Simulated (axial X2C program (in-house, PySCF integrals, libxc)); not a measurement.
**Relativistic diatomic calculation, with input and output: RaMg**

RaMg, single determinant with M_S = 0 and |Λ| = 0. Computed at this level: PBE0, spin-free X2C-1e, Ra dyall-cv3z, Mg dyall-cv3z (cores contracted) (axial X2C program (in-house, PySCF integrals, libxc)).

Key numbers:

- outcome: converged
- bond length rₑ: 4.383 Å
- ωₑ: 60.93 cm⁻¹
- energy at the minimum: −25181.85249 hartree
- depth below the fragments: 0.12 eV
- hardware: 1 thread of Arm Neoverse V1, 24 GiB of memory available, shared host
- wall time: 5.6 s
- peak memory: 0.88 GiB

Input:
```
{"zs": [88, 12], "q": 0, "bas": ["dyall-cv3z", "dyall-cv3z"], "levels": ["PBE0", "HF", "BP86"], "cc": true, "r0": 3.4, "thr": -2.0, "nmax": 90, "npts": 10, "nst": 2, "ntry": 6}
```

The line is the task of a batch: nuclear charges, charge, bases, the levels to run, a first guess of the distance and further settings. This report covers PBE0 without spin-orbit coupling. The log is that of the reference distance 4.413 Å, started from orbitals converged before.

Launched within a batch (the task file carries these settings):
```bash
python <driver script> task.json out
```

Log:
```
spin-free X2C-1e  PBE0
basis functions 263  fitting functions 1246  grid points 5091
iter        total energy     max residual
   1     -25181.852490276     2.31e-05
   2     -25181.852490285     2.55e-05
   3     -25181.852490292     4.02e-06
converged
one-electron -34524.49038294  Coulomb 9679.94703071  exact exchange -114.22550841  xc functional -349.71203091  nuclear repulsion 126.62840125
```

The points of the curve:

```tsv
R (Å)	E (hartree)	dipole (D; origin at the first atom, positive when the second is positive)	highest filled (eV)	lowest empty (eV)
3.839	−25181.849792	−0.26	−3.54	−1.40
4.016	−25181.851470	−0.36	−3.58	−1.33
4.148	−25181.852126	−0.41	−3.61	−1.28
4.281	−25181.852431	−0.46	−3.63	−1.25
4.413	−25181.852490	−0.49	−3.66	−1.24
4.567	−25181.852339	−0.51	−3.68	−1.24
4.722	−25181.852044	−0.52	−3.70	−1.23
4.920	−25181.851566	−0.51	−3.72	−1.22
5.163	−25181.850923	−0.48	−3.74	−1.21
5.516	−25181.850068	−0.40	−3.75	−1.18
```

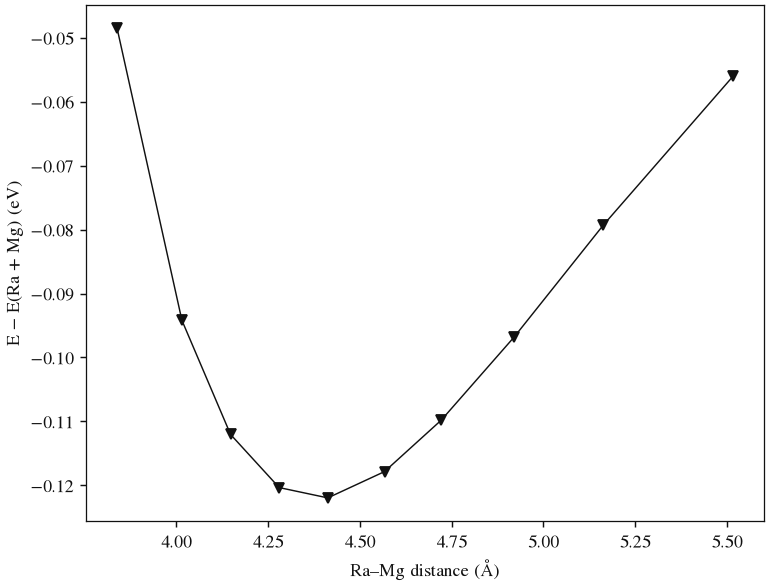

Fig. 1: Energy at 10 bond lengths, for one set of occupations held fixed; the line joins the points. A polynomial of degree 6 through 9 points gives rₑ = 4.383 Å, ωₑ = 60.93 cm⁻¹, ωₑxₑ = 0.91 cm⁻¹ and Bₑ = 0.04048 cm⁻¹. The minimum lies 0.12 eV below Ra + Mg, each computed as one determinant at the same level.

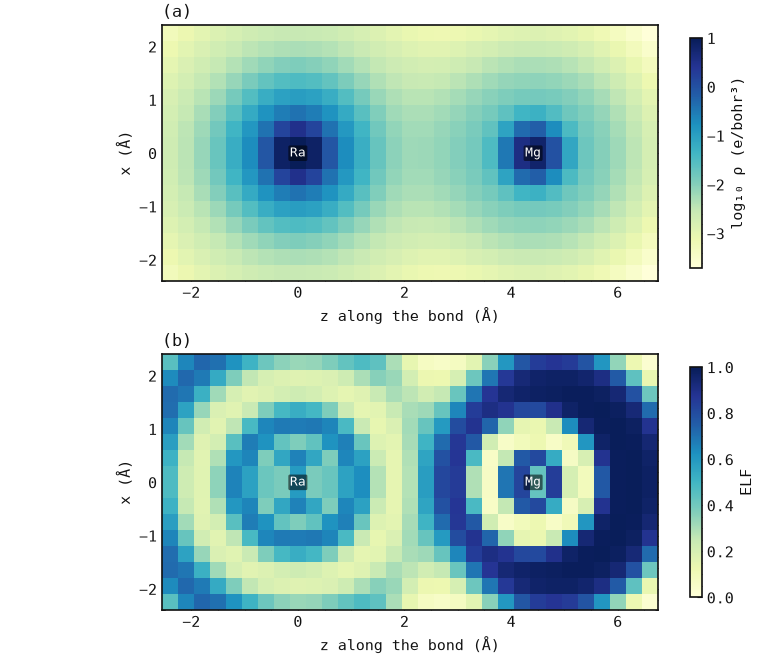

Fig. 2: (a) electron density on a logarithmic scale; (b) electron localisation function, in a plane that holds the axis, at 4.41 Å, on points 0.3 Å apart (one half computed, the other mirrored); the structure near the nuclei is finer than these points.

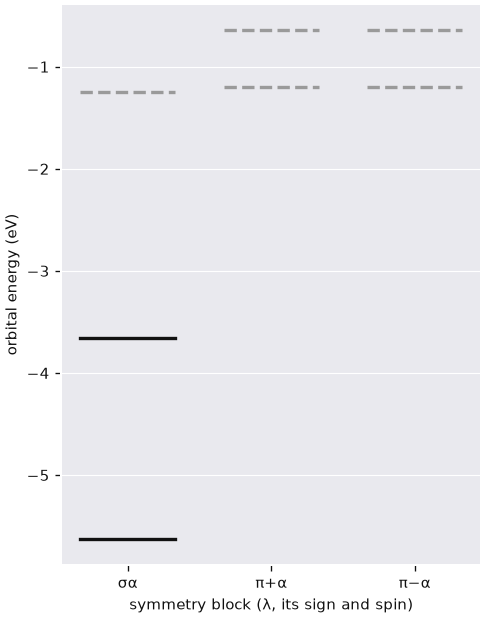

Fig. 3: Orbital energies near the frontier at 4.41 Å, filled (solid) and empty (dashed); a label such as π−α means λ = −1 and α spin, and the β levels equal the α ones. The highest filled orbital (σα; 76 % Ra s, 13 % Mg p) lies at −3.66 eV, the lowest empty one (σα; 54 % Mg p, 21 % Ra d) at −1.24 eV.
